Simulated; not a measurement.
# CH$_{4}$Cl$_{2}$O$_{2}$Si (SMILES OC(O)(Cl)[SiH2]Cl): what the fields show

Input file:

```
crystal:
  periodic: [false, false, false]
  atoms:
    - {symbol: O, position_ang: [-1.094978, 1.014950, 0.657450]}
    - {symbol: C, position_ang: [-0.369043, -0.134464, 0.502003]}
    - {symbol: O, position_ang: [-1.138691, -1.194595, 0.047244]}
    - {symbol: Cl, position_ang: [0.294489, -0.698007, 2.101942]}
    - {symbol: Si, position_ang: [1.192821, 0.215400, -0.536938]}
    - {symbol: Cl, position_ang: [0.528667, 0.476332, -2.470526]}
    - {symbol: H, position_ang: [-1.894828, 0.803497, 1.158994]}
    - {symbol: H, position_ang: [-1.367411, -1.006598, -0.873006]}
    - {symbol: H, position_ang: [1.865928, 1.445690, -0.075514]}
    - {symbol: H, position_ang: [2.066147, -0.973307, -0.508750]}
basis:
  gaussian: {orbitals: def2-TZVPP}
hamiltonian: {xc: pbe0, dispersion: d4}
output: {orbitals: {seedname: orbitals}}
```

Launched as:

```sh
dft run in.yaml --threads 4 --pin off --events-out ev --progress --plain --max-ram 10444MiB
```

Geometry: PBE0-D4/def2-TZVP.

Method: RKS PBE0-D4/def2-TZVPP.

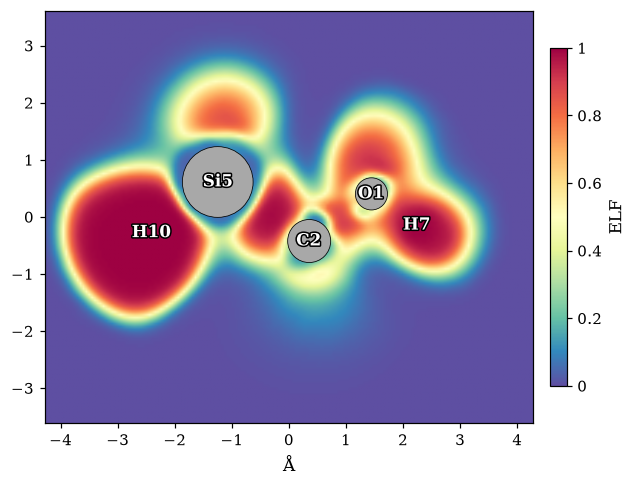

Figure 1. Electron localisation function on the plane of atoms C2, O1 and H7. Grey discs cover the atomic cores.

Q: What do the fields say about this system?

A:
- The plane passes through O, C, Si and H nuclei.
- C–O (1.37 Å): the ELF peaks at about 0.90 between the atoms (a polar covalent bond).
- C–Si (1.91 Å): the ELF peaks at about 1 between the atoms: a shared electron pair.
- O–H (0.97 Å): the ELF climbs to about 1 towards the hydrogen, as it does in any bond to H (a covalent bond by its length).
- Si–H (1.48 Å): the ELF climbs to about 1 towards the hydrogen.
- The ELF also peaks beside O1, away from the bonds: lone-pair regions.

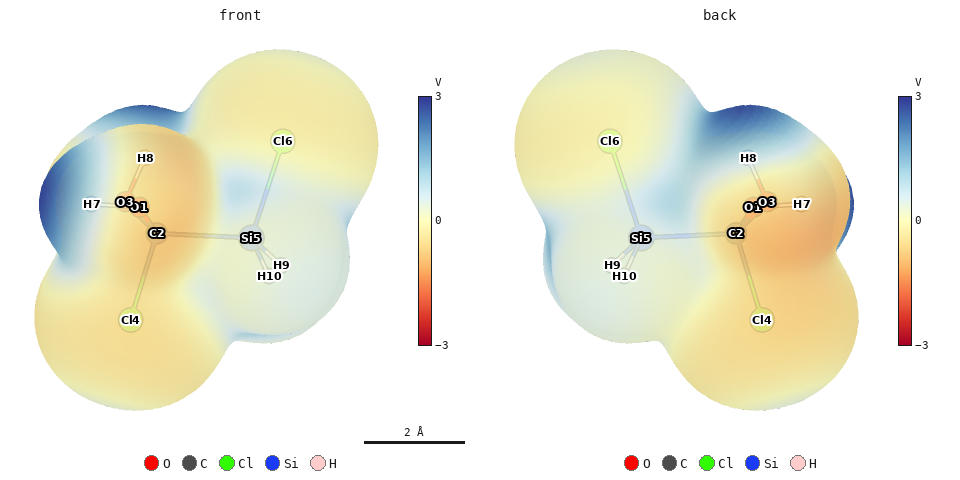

Figure 2. The molecular electrostatic potential painted on the density surface at 0.002 e/bohr³, seen from the front and from behind; red is negative and blue positive.

Q: Describe the electrostatic potential map.

A: The most negative region (about −1.1 V, or −25 kcal/mol for a unit charge) lies over O3, the most positive (about +2.7 V, or +62 kcal/mol for a unit charge) over H7 and H8. Cl4 shows a σ-hole: about +0.3 V, or +7 kcal/mol for a unit charge at the tip opposite its bond, against about −0.4 V, or −9 kcal/mol for a unit charge on its flanks. O3 is a likely acceptor of a hydrogen bond.

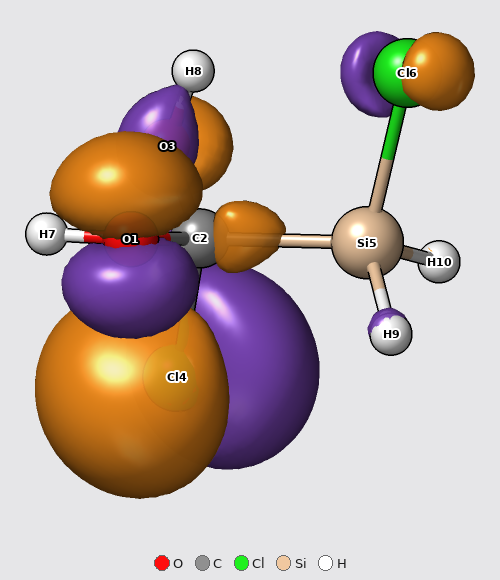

Figure 3. The HOMO−1 at ±0.1 Å⁻³ᐟ² (orange and purple are the two phases), seen across its widest extent.

Q: Describe this orbital and give its energy.

A: It lies mainly on Cl4 (about 65 %) and O1 (about 15 %). Its energy is −8.83 eV.

Run time: the PBE0-D4/def2-TZVPP single point behind this (10 atoms in its input) took 5.5 s (wall time) on 4 threads of Arm Neoverse V2. The host was shared, so the time is rough. The program was a development build.
